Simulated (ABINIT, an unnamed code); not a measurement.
The system is BeH2, space group P-3m1.

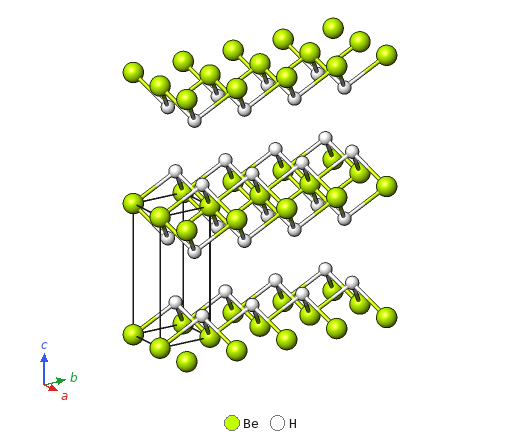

The structure (beryllium green, hydrogen white). Bonds to atoms that aren't drawn are left out. 2×4×2 cells are drawn. Some periodic images of atoms are drawn too.

```xyz
3
Lattice="2.2891 0.0000 0.0000 -1.1445 1.9824 0.0000 0.0000 0.0000 3.9218" Properties=species:S:1:pos:R:3 pbc="T T T"
Be    0.0000    0.0000    0.0000
H     0.0000    1.3216    0.8790
H     1.1445    0.6608    3.0428
```

Method: DFT LDA, scalar-relativistic, plane waves, PseudoDojo norm-conserving pseudopotentials (unnamed code). Settings: cutoff 1034.03 eV, 9×9×6 k-mesh, fixed occupations.

The structure was built from a prototype and need not be the compound's stable phase.

Question: Give the static dielectric tensor (ions relaxed, fixed cell) at this level of theory.

With one main axis (trigonal system), two principal values must be equal and the third, along that axis, is free. Polar modes add to the electronic screening, so the static value lies above ε∞ (5.87 on average), here by 9.45. The principal values of the static dielectric tensor (ions relaxed, fixed cell) are 4.14, 20.91 and 20.91.

Static dielectric tensor (ions relaxed, fixed cell):

```
20.91  0.00  0.00
 0.00 20.91  0.00
 0.00  0.00  4.14
```

The run (unnamed code, DFPT phonons, LDA, BeH2, 3 atoms, k-mesh 9×9×6, cutoff 1034 eV) took 11 s on 4 threads of Arm Neoverse V1, shared host.

[Host names and launcher messages were left out of these logs when they were recorded.]

[Logs are printed without paths, hosts, clocks, repeated set-up lines and the standing remarks that a program may print on its own settings, such as how far it seeks lower states.]

[Hosts, paths, dates, database ids (printed as entryN), source tags and the programs' standing remarks are cut or masked in the printed files.]
